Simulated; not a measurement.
# K2BRu2: from a guess to a relaxed structure, part 2 of 3

Aim: relax a trial structure of K2BRu2 and see where it ends.

DFT PBE, scalar-relativistic, plane waves, PAW. Earlier steps stand in the parts before.

**4. Spin check on a coarse mesh**

Input file input.yaml:

```yaml
crystal:
  lattice:
    - [-2.307159993, 2.307159993, 5.9008126868]
    - [2.307159993, -2.307159993, 5.9008126868]
    - [2.307159993, 2.307159993, -5.9008126868]
  atoms:
    - { symbol: K, position: [0.5, 0.0, 0.5] }
    - { symbol: K, position: [0.0, 0.5, 0.5] }
    - { symbol: B, position: [0.5, 0.5, 0.0] }
    - { symbol: Ru, position: [0.75, 0.25, 0.5], spin: 1.0 }
    - { symbol: Ru, position: [0.25, 0.75, 0.5], spin: 1.0 }
basis:
  ecutwfc: 420
kpoints:
  mp_grid: { grid: [6, 6, 6] }
hamiltonian:
  xc: pbe
scf:
  occupations: { method: gaussian, width: 0.1 }
  lower_state_search: "off"
output:
  forces: true
  stress: true
  eigenvalues: true
  populations: true
magnetization:
  spin_polarized: true
```

Run with:

```sh
> dft run input.yaml --threads 1 --pin off --max-ram 2560MiB --backend cpu --events-out ev --progress --plain --runs-dir out
```

Log, cut to the lines that bear on the results:

```text
[...]
SCF converged after 19 iterations
an eigenvalue changed by more than its tolerance at an iteration that met the thresholds in force, so the SCF went on 1 time: the last check found none over its tolerance
Magnetization: 3.5364 μB (28.2682 up, 24.7318 down)
Absolute magnetization: 5.3700 μB (∫|ρ↑−ρ↓|, with the PAW one-centre terms)
[...]
       -0.000000       2.310856      -0.000000
        0.000000       0.000000       0.892610
  P = ⅓ Tr σ = 1.8381 GPa (18.381 kbar)
--- Band table (eV; the first three rows and the last of 60) ---
[...]
--- Löwdin populations: 5 sites ---
  site symbol       q [e]    m [muB]
     0      K      8.1996    -0.0469
     1      K      8.1996    -0.0469
     2      B      3.9542    -0.7589
     3     Ru     16.1010     2.2527
     4     Ru     16.1010     2.2527
  spilling = 0.008389 (of n_electrons = 53.000000)
```

Run time: 48 s. Hardware: 1 thread of Arm Neoverse N1, shared host; peak memory 0.48 GiB.

Per atom:

```tsv
atom	moment in the atom's sphere (μB)	Löwdin electrons
K1	-0.04	8.20
K2	-0.04	8.20
B3	-0.38	3.95
Ru4	2.08	16.10
Ru5	2.08	16.10
```

The Löwdin counts miss 0.45 of the 53 electrons, which the atomic orbitals do not span, so they are no charges.

The same cell is solved with trial moments on Ru. The largest site moment that stays is 2.08 μB and the cell's total 3.54 μB. The workflow keeps spin only above 0.25 μB on a site, so spin is kept from here on.

**5. Final relaxation**

The end of the coarse run is made exact in the group found at a tolerance of 0.06 Å and reduced to its primitive cell.

Input file input.yaml:

```yaml
crystal:
  lattice:
    - [-2.307159993, 2.307159993, 5.9008126868]
    - [2.307159993, -2.307159993, 5.9008126868]
    - [2.307159993, 2.307159993, -5.9008126868]
  atoms:
    - { symbol: K, position: [0.5, 0.0, 0.5] }
    - { symbol: K, position: [0.0, 0.5, 0.5] }
    - { symbol: B, position: [0.5, 0.5, 0.0], spin: -0.41 }
    - { symbol: Ru, position: [0.75, 0.25, 0.5], spin: 2.29 }
    - { symbol: Ru, position: [0.25, 0.75, 0.5], spin: 2.29 }
basis:
  ecutwfc: 420
kpoints:
  mp_grid: { grid: [12, 12, 12] }
hamiltonian:
  xc: pbe
scf:
  occupations: { method: gaussian, width: 0.1 }
output:
  forces: true
  stress: true
  eigenvalues: true
  populations: true
  write_density: true
  write_potential: true
  elf: true
  volumetric_format: npy
magnetization:
  spin_polarized: true
relax:
  adjacent_minimum: "off"
  f_tol: 0.01
  max_steps: 80
  cell: { stress_tol: 0.05 }
```

Run with:

```sh
> dft run input.yaml --threads 1 --pin off --max-ram 2560MiB --backend cpu --events-out ev --progress --plain --runs-dir out
```

Log:

```text
Warning: RAYON_NUM_THREADS=1 ignored (pool sized by the plan → 1); use --threads N
[... 10 set-up lines as earlier in the session ...]
Crystal: 5 atoms, lattice volume = 125.640 Å³
Basis set: ecut = 420 eV, 2443 PW (Γ), exchange–correlation on 96×96×96 points (8 copies of the dense FFT grid, shifted against one another)
Bands: 35, of which v1, the nominal top of the filled ones, is band 27 counted from 1 (26 counted from 0)
[... 1 set-up line as earlier in the session ...]
Space group: I4/mmm (ITA 139), of the structure as read, at distance tolerance 5.0e-5 Å
Magnetic group: BNS 139.531 (UNI 1191), of the structure as read, at distance tolerance 5.0e-5 Å
k-points: 163 of 1728
[... 7 set-up lines as earlier in the session ...]
Initial density: superposition of atomic densities (chi_scale 0.1, normalization cell, long waves kept (reshape's long-wave potential 0.01 eV rms))
Starting moments: Σ|m| = 4.99 μB on 3 of 5 sites
[... 2 set-up lines as earlier in the session ...]
SCF iter   1: F=—  HF=-14976.746225 eV  |F-HF|=—  |Δ(HF+E_count)|=         —  Δρ=6.84e-2 (↑6.84e-2 ↓6.84e-2)  dr2=6.94e1  dr2_m=9.31e-2  M=4.630 μB ∫|m|=5.292 μB  β_m=0.30  ethr=3.10e-3  ⟨swp⟩=7.0  Hψ=49381  notcnv=0
Mixer restart at iter 1: flushing history
preconditioner: auto → Kerker (q_TF=auto, 2.363 Å⁻¹)  [metal: Δε(μ)=0.003 eV  Ē_g=9.134 eV  σ=0.100 eV  W_gap=0.02  n_scr=32 (ndim 8)  ℏωp=19.0 eV  f_vac=0.000  D(μ)=6.07/eV (n_scr^D=52)]
spin=Collinear: Kerker preconditioning applied to the charge; magnetization (m = ρ↑ − ρ↓) channel mixes plain (no charge-response kernel on spin).
SCF iter   2: F=—  HF=-14976.657486 eV  |F-HF|=—  |Δ(HF+E_count)|=   8.87e-2  Δρ=4.11e-2 (↑3.28e-2 ↓4.11e-2)  dr2=2.74e1  dr2_m=7.58e-2  M=4.521 μB ∫|m|=5.307 μB  β_m=0.48  ethr=3.10e-3  ⟨swp⟩=3.2  Hψ=27372  notcnv=0  defer=544
SCF iter   3: F=—  HF=-14973.749713 eV  |F-HF|=—  |Δ(HF+E_count)|=    2.91e0  Δρ=1.59e-2 (↑1.59e-2 ↓1.19e-2)  dr2=2.24e0  dr2_m=4.14e-2  M=4.508 μB ∫|m|=5.356 μB  β_m=0.68  ethr=3.10e-3  ⟨swp⟩=3.5  Hψ=25887  notcnv=0  defer=680
SCF iter   4: F=—  HF=-14973.956435 eV  |F-HF|=—  |Δ(HF+E_count)|=   2.07e-1  Δρ=8.27e-3 (↑6.99e-3 ↓8.27e-3)  dr2=4.31e-1  dr2_m=7.31e-3  M=4.167 μB ∫|m|=5.210 μB  β_m=0.84  ethr=3.10e-3  ⟨swp⟩=2.8  Hψ=21877  notcnv=0  defer=653
SCF iter   5: F=—  HF=-14974.245365 eV  |F-HF|=—  |Δ(HF+E_count)|=   2.89e-1  Δρ=3.47e-3 (↑2.93e-3 ↓3.47e-3)  dr2=7.72e-2  dr2_m=1.49e-3  M=4.014 μB ∫|m|=5.146 μB  β_m=0.92  ethr=8.14e-4  ⟨swp⟩=2.2  Hψ=18925  notcnv=0  defer=677
SCF iter   6: F=—  HF=-14974.269850 eV  |F-HF|=—  |Δ(HF+E_count)|=         —  Δρ=1.23e-3 (↑1.03e-3 ↓1.23e-3)  dr2=1.38e-2  dr2_m=4.62e-4  M=3.926 μB ∫|m|=5.141 μB  β_m=0.92  ethr=1.46e-4  ⟨swp⟩=2.1  Hψ=18510  notcnv=0  defer=643
Mixer restart at iter 6: flushing history
SCF iter   7: F=—  HF=-14974.270318 eV  |F-HF|=—  |Δ(HF+E_count)|=   4.68e-4  Δρ=5.98e-4 (↑5.08e-4 ↓5.98e-4)  dr2=2.39e-3  dr2_m=8.45e-5  M=3.913 μB ∫|m|=5.146 μB  β_m=0.96  ethr=2.61e-5  ⟨swp⟩=2.0  Hψ=18442  notcnv=0  defer=635
SCF iter   8: F=—  HF=-14974.270385 eV  |F-HF|=—  |Δ(HF+E_count)|=   6.67e-5  Δρ=3.82e-4 (↑3.82e-4 ↓2.33e-4)  dr2=3.82e-4  dr2_m=4.47e-5  M=3.901 μB ∫|m|=5.139 μB  β_m=0.96  ethr=4.51e-6  ⟨swp⟩=2.2  Hψ=19457  notcnv=0  defer=644
SCF iter   9: F=—  HF=-14974.270466 eV  |F-HF|=—  |Δ(HF+E_count)|=   8.13e-5  Δρ=1.88e-4 (↑9.99e-5 ↓1.88e-4)  dr2=2.51e-4  dr2_m=5.51e-6  M=3.897 μB ∫|m|=5.134 μB  β_m=0.98  ethr=7.21e-7  ⟨swp⟩=2.2  Hψ=16847  notcnv=0  defer=646
SCF iter  10: F=—  HF=-14974.270486 eV  |F-HF|=—  |Δ(HF+E_count)|=   2.00e-5  Δρ=1.31e-4 (↑5.23e-5 ↓1.31e-4)  dr2=1.14e-4  dr2_m=3.34e-6  M=3.900 μB ∫|m|=5.137 μB  β_m=0.99  ethr=4.74e-7  ⟨swp⟩=2.0  Hψ=13771  notcnv=0  defer=646
SCF iter  11: F=—  HF=-14974.270486 eV  |F-HF|=—  |Δ(HF+E_count)|=   2.24e-7  Δρ=4.83e-5 (↑3.84e-5 ↓4.83e-5)  dr2=2.41e-5  dr2_m=4.74e-7  M=3.899 μB ∫|m|=5.136 μB  β_m=1.00  ethr=2.15e-7  ⟨swp⟩=1.0  Hψ=11418  notcnv=0  defer=646
SCF iter  12: F=—  HF=-14974.270494 eV  |F-HF|=—  |Δ(HF+E_count)|=   7.69e-6  Δρ=1.35e-5 (↑1.33e-5 ↓1.35e-5)  dr2=2.57e-6  dr2_m=2.57e-8  M=3.898 μB ∫|m|=5.136 μB  β_m=1.00  ethr=4.55e-8  ⟨swp⟩=1.6  Hψ=11949  notcnv=0  defer=646
SCF iter  13: F=—  HF=-14974.270495 eV  |F-HF|=—  |Δ(HF+E_count)|=   8.17e-7  Δρ=5.90e-6 (↑5.00e-6 ↓5.90e-6)  dr2=3.65e-7  dr2_m=4.87e-9  M=3.898 μB ∫|m|=5.136 μB  β_m=1.00  ethr=4.85e-9  ⟨swp⟩=2.1  Hψ=16381  notcnv=0  defer=646
SCF iter  14: F=-14974.270495 eV  HF=-14974.270495 eV  |F-HF|=9.67e-9  |Δ(HF+E_count)|=   1.36e-7  Δρ=2.00e-6 (↑1.18e-6 ↓2.00e-6)  dr2=2.01e-8  dr2_m=7.21e-10  M=3.898 μB ∫|m|=5.136 μB  ethr=1.89e-10  ⟨swp⟩=13.3  Hψ=83335  notcnv=0
SCF 1 converged in 14 iterations: F = -14974.270495 eV  dr2 = 2.01e-8
relax step   1: F+E_penalty+E_count = -14974.27049510 eV  Δ(F+E_penalty+E_count) = +0.000e0 eV  max|allowed force component| = 6.072e-19 eV/Å  Δτ_max = 0.0000 Å  P = +1.824 GPa  Ω = 125.640 Å³  (14 SCF iters, dr2 threshold 1.00e-7 eV, accepted)
[... 18 lines left out ...]
relax step   2: F+E_penalty+E_count = -14974.32275943 eV  Δ(F+E_penalty+E_count) = -5.226e-2 eV  max|allowed force component| = 8.674e-19 eV/Å  Δτ_max = 0.0000 Å  P = +1.028 GPa  Ω = 131.090 Å³  energy of the carried Pulay correction = -9.115e-4 eV  (9 SCF iters, dr2 threshold 5.00e-7 eV, accepted)
[... 16 lines left out ...]
relax step   3: F+E_penalty+E_count = -14974.35350536 eV  Δ(F+E_penalty+E_count) = -3.075e-2 eV  max|allowed force component| = 1.908e-18 eV/Å  Δτ_max = 0.0000 Å  P = +0.173 GPa  Ω = 138.832 Å³  energy of the carried Pulay correction = -2.143e-3 eV  (10 SCF iters, dr2 threshold 5.00e-7 eV, accepted)
[... 16 lines left out ...]
relax step   4: F+E_penalty+E_count = -14974.35420401 eV  Δ(F+E_penalty+E_count) = -6.986e-4 eV  max|allowed force component| = 8.674e-19 eV/Å  Δτ_max = 0.0000 Å  P = -0.017 GPa  Ω = 140.671 Å³  energy of the carried Pulay correction = -2.429e-3 eV  (9 SCF iters, dr2 threshold 1.30e-7 eV, accepted)
[... 15 lines left out ...]
relax step   5: F+E_penalty+E_count = -14974.35430876 eV  Δ(F+E_penalty+E_count) = -1.047e-4 eV  max|allowed force component| = 6.939e-19 eV/Å  Δτ_max = 0.0000 Å  P = +0.003 GPa  Ω = 140.478 Å³  energy of the carried Pulay correction = -2.397e-3 eV  (10 SCF iters, accepted)
[... 17 lines left out ...]
relax step   6: F+E_penalty+E_count = -14974.35732825 eV  Δ(F+E_penalty+E_count) = -3.019e-3 eV  max|allowed force component| = 6.939e-19 eV/Å  Δτ_max = 0.0000 Å  P = +0.026 GPa  Ω = 140.478 Å³  stress off target by 2.67e-2 GPa  SCF on the basis re-selected at this cell (its energy is not comparable with the rows above)  (12 SCF iters)
basis re-selected at this cell: Δ(F+E_penalty+E_count) = -3.019e-3 eV, ΔP = +0.023 GPa vs the last step (what re-selecting the basis moved, of the pressure what is left beyond the Pulay correction that the steps carried, after the strain that the cell walked since its last selection, with what the two solves' SCF thresholds leave and, on support functions, any second-order correction that the steps lacked; it is no measure of the basis error at this ecutwfc). This SCF's stress stands 2.67e-2 GPa from its target on what of the cell is left free (relax.cell.stress_tol is 5.00e-2 GPa) and its largest allowed force component is 6.94e-19 eV/Å (relax.f_tol is 1.00e-2 eV/Å): within both
SCF converged after 12 iterations
Magnetization: 4.0731 μB (28.5366 up, 24.4634 down)
Absolute magnetization: 5.6421 μB (∫|ρ↑−ρ↓|, with the PAW one-centre terms)
Spin contamination: 0.5905 ħ² per cell (⟨S²⟩ above its minimum at these occupations)
Per-site moments (μB) at R_I (Å): [(-0.026839314234358626, 0.9963630083694796), (-0.02683931423435868, 0.9963630083694796), (-0.3249558382917306, 0.9963630083694796), (2.2699487447721696, 1.241524978329734), (2.269948744772169, 1.241524978329734)]
Free energy (F): -14974.357328 eV
Harris-Foulkes:  -14974.357328 eV  (|F-HF|=1.46e-11)
Internal energy: -14974.320259 eV  (E = F + TS)
E sigma→0 (E₀):  -14974.338794 eV
Entropy (-TS):   -0.037069 eV (-7.414 meV/atom)
Fermi energy:    6.210266 eV
--- Per-component energies (eV) ---
  E_band       = -784.746870
  E_kinetic    = 1572.824416
  E_local      = -5942.310901  (includes V_loc(G=0)·N_el)
  E_nonlocal   = 744.088494
  E_hartree    = 2091.311386
  E_xc         = -670.492302
  E_vxc        = -828.429366  (∫ρ·V_xc dr)
  E_paw        = -8570.341705  (= ΣΔE_a)
  E_vpaw       = -513.541681  (= ΣTr[D̂ρ^β])
  E_aug_tail   = -0.000356  (compensation charges beyond the density's cutoff)
  E_ewald      = -4199.399292
  E_smearing   = -0.037069  (= −TS)
  E_closure    = 0.000000  (closes the sum)
  Σ components = -14974.357328   (vs F -14974.357328, Δ=0.00e0)
--- Forces (eV/Å), atoms counted from 1 ---
  atom   1  K      0.00000000     0.00000000    -0.00000000
  atom   2  K      0.00000000     0.00000000    -0.00000000
  atom   3  B     -0.00000000     0.00000000     0.00000000
  atom   4  Ru     0.00000000     0.00000000     0.00000000
  atom   5  Ru     0.00000000    -0.00000000     0.00000000
  max |Σ_I F_I| component: 8.67e-19 eV/Å
--- Stress (GPa, compression-positive) ---
        0.026746      -0.000000       0.000000
       -0.000000       0.026746       0.000000
        0.000000       0.000000       0.024005
  P = ⅓ Tr σ = 0.0258 GPa (0.258 kbar)
--- Band table (eV; the first three rows and the last of 326) ---
  k-point 0 ↑: bands = ["-66.3957", "-66.3918", "-36.5037", "-36.5037", "-36.4694", "-36.4694", "-36.4031", "-36.3970", "-24.3785", "-24.2249", "-8.3648", "-8.3648", "-7.9038", "-7.7502", "-7.6970", "-7.6970", "0.4692", "3.5505", "3.8514", "4.0896", "4.3742", "4.4131", "4.4131", "5.0522", "5.0522", "5.1825", "5.3595", "6.1263", "6.5567", "8.4671", "8.4671", "8.5262", "9.0620", "9.0620", "10.3775"]
[... 3 lines left out ...]
--- Relaxed structure (5 steps of the walk, 5 accepted, 1 SCFs on fresh bases) ---
  F+E_penalty+E_count = -14974.35732825 eV   max|allowed force component| = 6.939e-19 eV/Å   (the final SCF, on the basis selected at the relaxed cell)
  cell:  # Å, volume = 140.4782 Å³
    - [-2.415425474835102, 2.415425474835102, 6.019515046447195]
    - [2.415425474835102, -2.415425474835102, 6.019515046447195]
    - [2.415425474835102, 2.415425474835102, -6.019515046447195]
  atoms:
    - { symbol: K, position: [0.5, 3.6396418804285704e-35, 0.5] }
    - { symbol: K, position: [3.5166718993487975e-35, 0.5, 0.5] }
    - { symbol: B, position: [0.5, 0.5, 4.778623174898216e-35] }
    - { symbol: Ru, position: [0.75, 0.25, 0.5] }
    - { symbol: Ru, position: [0.25, 0.75, 0.5] }
--- Löwdin populations: 5 sites ---
  site symbol       q [e]    m [muB]
     0      K      8.2445    -0.0356
     1      K      8.2445    -0.0356
     2      B      3.9183    -0.6635
     3     Ru     16.0997     2.4513
     4     Ru     16.0997     2.4513
  spilling = 0.007418 (of n_electrons = 53.000000)
```

Run time: 19 min. Hardware: 1 thread of Arm Neoverse N1, shared host; peak memory 1.2 GiB.

Step by step:

| step | energy from step 1 (eV/cell) | largest force component (eV/Å) | pressure (GPa) | volume (Å³) |
| --- | --- | --- | --- | --- |
| 1 | 0.0000 | 0.0000 | 1.82 | 125.64 |
| 2 | -0.0523 | 0.0000 | 1.03 | 131.09 |
| 3 | -0.0830 | 0.0000 | 0.17 | 138.83 |
| 4 | -0.0837 | 0.0000 | -0.02 | 140.67 |
| 5 | -0.0838 | 0.0000 | 0.00 | 140.48 |
| 6 | -0.0868 | 0.0000 | 0.03 | 140.48 |

Step 1 is the start. Step 6 repeats the geometry before it on a plane-wave basis chosen anew for that cell, so its energy need not be comparable with the rows above.

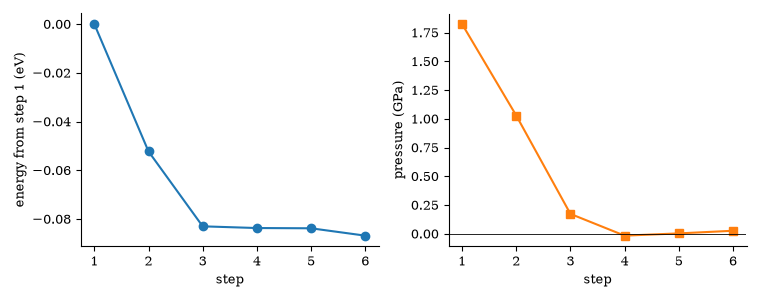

Energy and pressure along the relaxation.

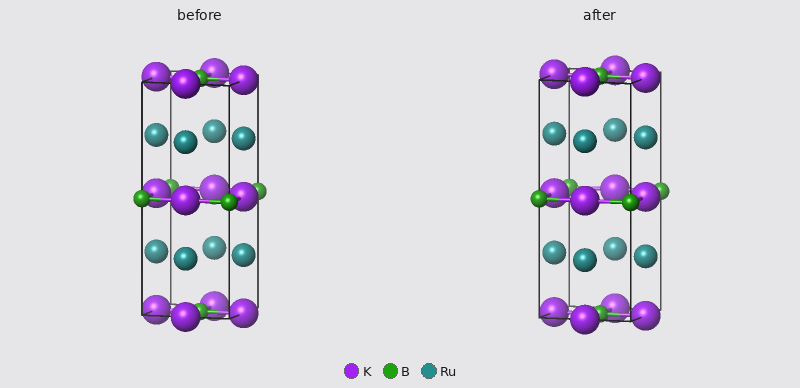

Before and after, at one scale.

Lengths and angles in the start's conventional setting:

|  | before | after | change |
| --- | --- | --- | --- |
| a (Å) | 4.614 | 4.831 | +4.7 % |
| b (Å) | 4.614 | 4.831 | +4.7 % |
| c (Å) | 11.802 | 12.039 | +2.0 % |
| volume (Å³/atom) | 25.13 | 28.10 | +11.8 % |
| shortest distance (Å) | 2.307 | 2.415 | +4.7 % |
| space group (0.01 Å) | I4/mmm | I4/mmm | same |

The run keeps the 16 symmetry operations of the start, so it could not have lowered the symmetry.

Per atom:

```tsv
atom	moment in the atom's sphere (μB)	Löwdin electrons
K1	-0.03	8.24
K2	-0.03	8.24
B3	-0.32	3.92
Ru4	2.27	16.10
Ru5	2.27	16.10
```

The Löwdin counts miss 0.39 of the 53 electrons, which the atomic orbitals do not span, so they are no charges.

Axes a, b and c in the maps are those of this run's conventional cell (a, b, c = 4.831, 4.831, 12.039 Å).

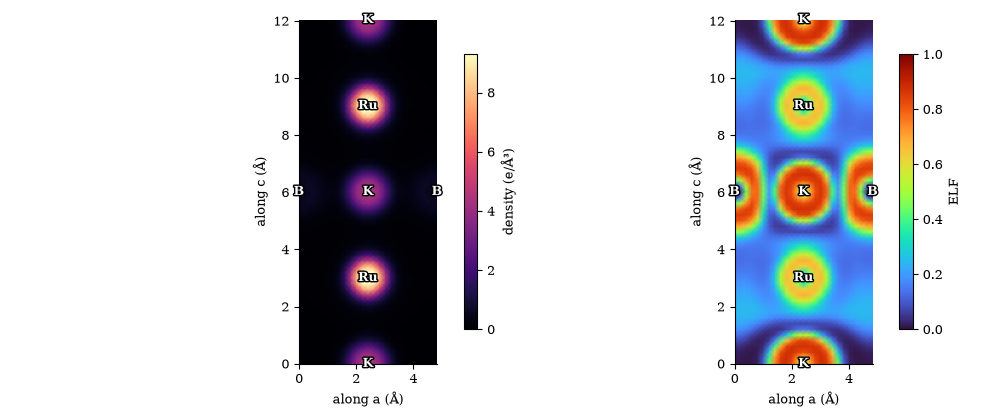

Density (left) and ELF (right) in a lattice plane of the grid's cell (edges 4.83 and 12.04 Å, at 0.000 of the third edge), which holds K and B and Ru. Only atoms in the plane are labelled. Both are smooth fields of the valence electrons: close to the nuclei they are not physical.

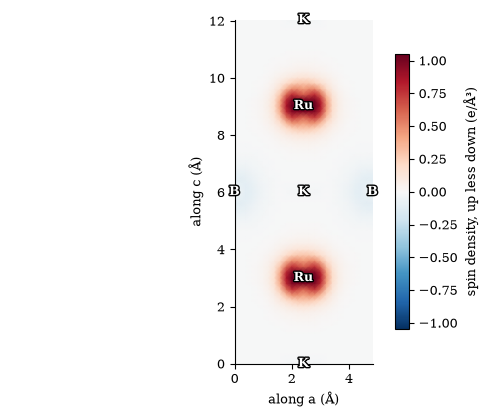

Spin density in a lattice plane of the grid's cell (edges 4.83 and 12.04 Å, at 0.000 of the third edge), which holds K and B and Ru.

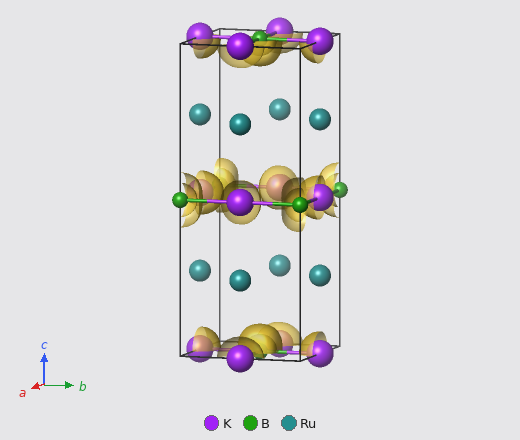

Surface of ELF = 0.80, drawn in one cell.

Outside the cores ELF peaks at 0.86 beside B, off the lines to its neighbours, 0.8 Å from B.

(Continued in part 3 of 3.)
